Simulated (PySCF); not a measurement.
**Excited-state calculation, with input and output: C$_{3}$H$_{6}$N$_{2}$**

C$_{3}$H$_{6}$N$_{2}$, computed with TDDFT PBE0/def2-SVPD, vertical, gas phase, core orbitals frozen in the response (PySCF 2.14.0).

The geometry comes from this level: GFN2-xTB, MD frame at 1000 fs, 400 K. It belongs to a series of runs on one base structure; here: MD frame at 1000 fs, 400 K.

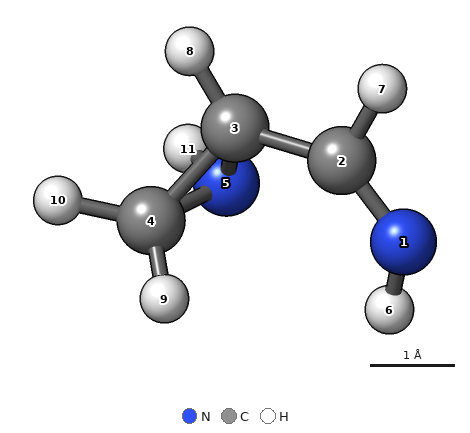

Fig. 1: The input geometry (ball-and-stick view, seen at a tilt; atoms are numbered from 1 in the order of the input).

**Results in brief**

```csv
quantity,value
outcome,converged
total energy,−226.920789 hartree
HOMO,−6.99 eV
LUMO,−0.40 eV
dipole moment,3.30 D
mean polarisability,52.19 a.u.
lowest excitation,4.72 eV
hardware,"1 CPU thread, shared host"
wall time,16 s
peak memory,0.62 GiB
```

**Input**
```
{"job": {"kind": "uv", "xc": "PBE0", "basis": "def2-SVPD", "nstates": 5, "ntriplets": 0}, "charge": 0, "multiplicity": 1}
N      1.895500    -0.788800    -0.693100
C      0.803100    -0.995800    -1.220900
C     -0.624700    -1.216800    -0.721500
C     -1.066100    -0.448400     0.528700
N     -0.647500    -1.818200     0.627600
H      2.014600    -0.720000     0.303700
H      0.928800    -1.281600    -2.281500
H     -1.500500    -1.389400    -1.331700
H     -0.418600     0.342400     0.860100
H     -2.172500    -0.168400     0.676600
H     -1.392300    -2.505200     1.001400
```

The first line tells a small driver script what to run in PySCF; the rest is the geometry in Å.

Launched with:
```bash
OMP_NUM_THREADS=1 python <driver script> task.json out
```

**Log**
```
coarse grid: 9104 points
cycle   1  E = -226.8565554711  dE =  6.010e-01  |g| = 3.930e-01  |ddm| = 5.284e+00
cycle   2  E = -226.8047397869  dE =  5.182e-02  |g| = 6.305e-01  |ddm| = 3.342e+00
cycle   3  E = -226.8936539004  dE = -8.891e-02  |g| = 8.662e-02  |ddm| = 2.383e+00
cycle   4  E = -226.8952811811  dE = -1.627e-03  |g| = 3.302e-02  |ddm| = 1.742e-01
cycle   5  E = -226.8955334675  dE = -2.523e-04  |g| = 8.212e-03  |ddm| = 6.493e-02
cycle   6  E = -226.8955454898  dE = -1.202e-05  |g| = 3.947e-03  |ddm| = 2.007e-02
cycle   7  E = -226.8955489452  dE = -3.455e-06  |g| = 3.988e-04  |ddm| = 1.092e-02
final grid: 87840 points
cycle   8  E = -226.9207794162  dE = -2.437e-05  |g| = 6.167e-03  |ddm| = 9.977e-02
cycle   9  E = -226.9207765135  dE =  2.903e-06  |g| = 7.191e-03  |ddm| = 4.065e-02
cycle  10  E = -226.9207891898  dE = -1.268e-05  |g| = 7.274e-04  |ddm| = 2.093e-02
cycle  11  E = -226.9207892975  dE = -1.077e-07  |g| = 2.733e-04  |ddm| = 1.605e-03
cycle  12  E = -226.9207893131  dE = -1.554e-08  |g| = 6.818e-05  |ddm| = 6.251e-04
cycle  13  E = -226.9207893138  dE = -7.791e-10  |g| = 3.755e-05  |ddm| = 2.672e-04
cycle  14  E = -226.9207893142  dE = -3.164e-10  |g| = 6.991e-06  |ddm| = 1.024e-04
```

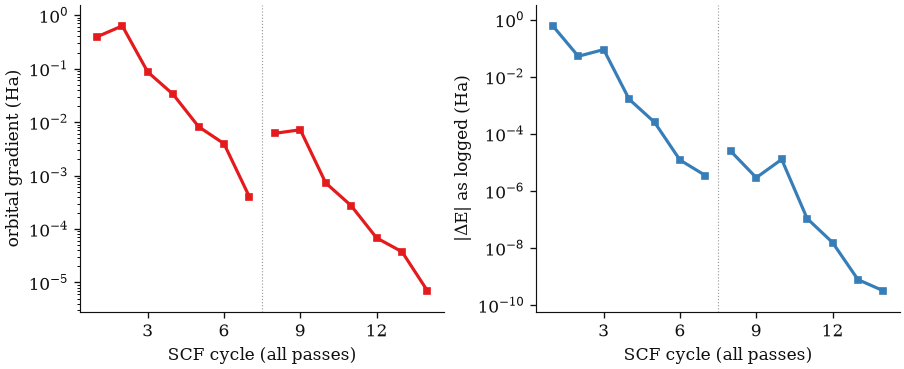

Fig. 2: Convergence of the self-consistent field: orbital gradient and size of the energy change against the SCF cycle. The dotted line marks the change from a coarse to the final integration grid. The first 7 cycles use a coarse grid, the final grid takes over at cycle 8, and the field converges after 14 cycles in all.

```
converged SCF energy = -226.9207893142

Static polarisability (au): isotropic 52.187, principal 43.638 51.120 61.802

Singlet excitations
state   eV       nm        f      main configurations
  1   4.7219    262.6   0.00243   H->L 0.90, H-1->L 0.09
  2   5.6500    219.4   0.01430   H-1->L 0.88, H->L 0.09
  3   6.3174    196.3   0.00849   H->L+1 0.76, H-1->L+1 0.20
  4   6.8731    180.4   0.00266   H-1->L+1 0.71, H->L+1 0.20
  5   7.2200    171.7   0.04706   H->L+2 0.95
```

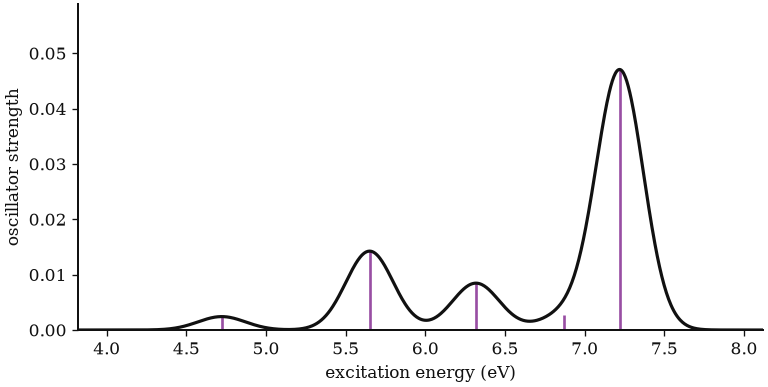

Fig. 3: Computed excitations as sticks (degenerate states added up, dark ones marked on the axis), with a Gaussian envelope of 0.35 eV full width at half maximum, scaled to the tallest. Of the 5 states the lowest lies at 4.72 eV (f = 0.002); the strongest line is at 7.22 eV, or 172 nm (f = 0.047).

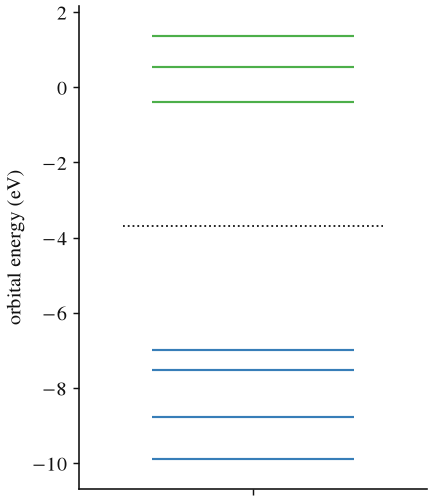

Fig. 4: Orbital energies near the frontier; the dotted line parts filled from empty levels, and levels within 0.02 eV of each other stand side by side. Highest filled −6.99 eV, lowest empty −0.40 eV, 6.59 eV apart.

Hardware: one thread of Arm Neoverse N1. The machine was shared with other jobs.
